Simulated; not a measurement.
**BBrGeH4: density, localisation and related maps**

Input file:

```
crystal:
  periodic: [false, false, false]
  atoms:
    - { symbol: B, position_ang: [-0.9969, -0.1486, -0.6758] }
    - { symbol: Ge, position_ang: [0.6094, -0.1119, 0.4611] }
    - { symbol: Br, position_ang: [1.5649, 2.001, 0.3953] }
    - { symbol: H, position_ang: [-1.6187, -1.075, -0.7973] }
    - { symbol: H, position_ang: [-1.3657, 0.8742, -1.2713] }
    - { symbol: H, position_ang: [0.228, -0.4486, 1.9194] }
    - { symbol: H, position_ang: [1.6401, -1.1592, -0.0771] }
basis:
  gaussian: { orbitals: def2-SVP }
hamiltonian:
  xc: b3lyp
relax:
  f_tol: 0.02
  max_steps: 50
output:
  orbitals: {}
```

Launched as:

```sh
dft run input.yaml --threads 2 --pin off --max-ram 3072MiB --backend cpu --events-out ev --progress --plain --runs-dir out
```

The fields are those of the relaxed geometry.

Computed with RKS B3LYP/def2-SVP.

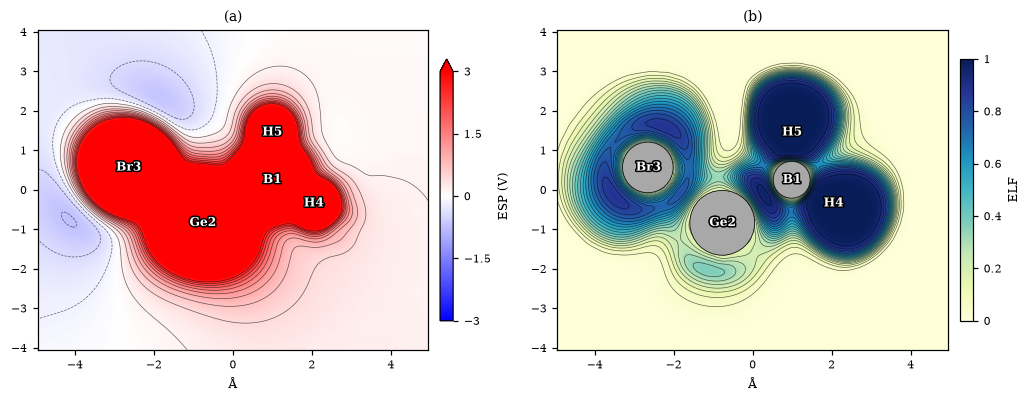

Figure 1. (a) molecular electrostatic potential; (b) electron localisation function on the plane of atoms H4, B1 and H5. Grey discs cover the atomic cores in the ELF map.

Q: Describe what can be read from this map.

A: The plane passes through B, Ge, Br and H nuclei. Ge–B (2.07 Å): the ELF peaks at about 0.95 in the valence shell of B, 0.8 Å from its nucleus, and is about 0.85 at the midpoint. Ge–Br (2.35 Å): the ELF peaks at about 0.80 in the valence shell of Br, 1.0 Å from its nucleus, and is about 0.70 at the midpoint. B–H (1.20 Å): the ELF climbs to about 1 towards the hydrogen, as it does in any bond to H (a covalent bond by its length). The ELF also peaks beside Br3, away from the bonds: lone-pair regions. In this plane, outside the dense part of the molecule, the potential is most negative (−0.7 V) near Br3.

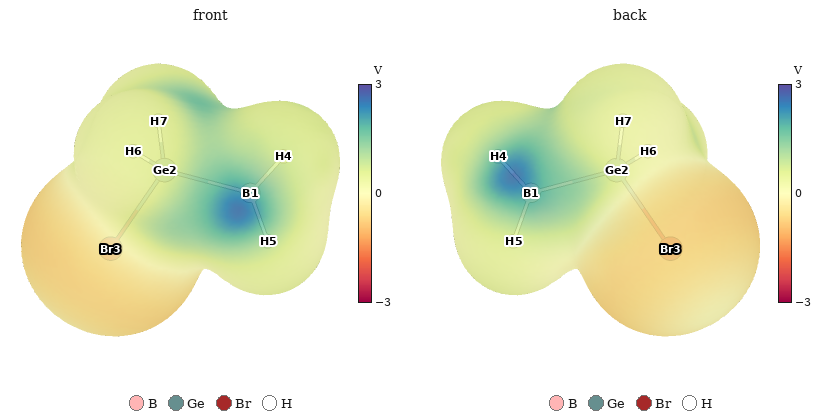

Figure 2. The molecular electrostatic potential painted on the density surface at 0.002 e/bohr³, seen from the front and from behind; red is negative and blue positive.

Q: Where is the surface potential most negative and most positive?

A: The most negative region (about −0.7 V) lies over Br3, the most positive (about +2.5 V) over B1.

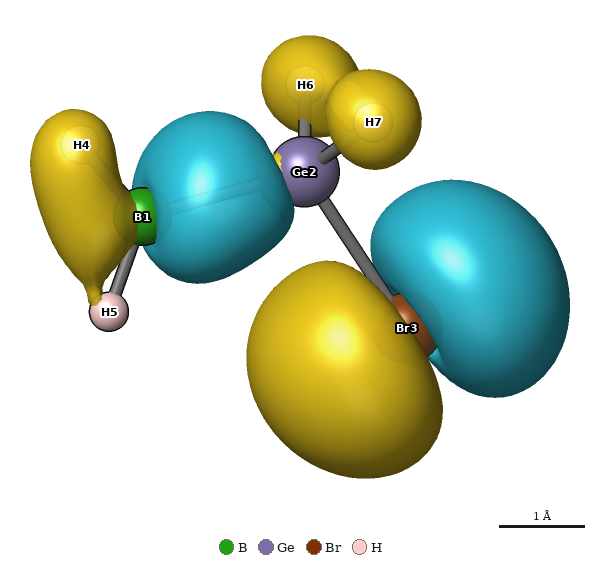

Figure 3. The HOMO at ±0.08 Å⁻³ᐟ² (yellow and cyan are the two phases), seen at an oblique angle.

Q: Where does this orbital lie, and at what energy?

A: It lies mainly on Br3 (about 75 %), Ge2 (about 10 %) and B1 (about 10 %); largely a lone pair of Br3. Its energy is −7.44 eV.

The B3LYP/def2-SVP relaxation behind this (7 atoms in its input) took 9.8 s of wall time on 2 threads of Arm Neoverse V2, with a peak memory of 0.23 GiB. The host was shared, so the time is rough. The program was a development build.
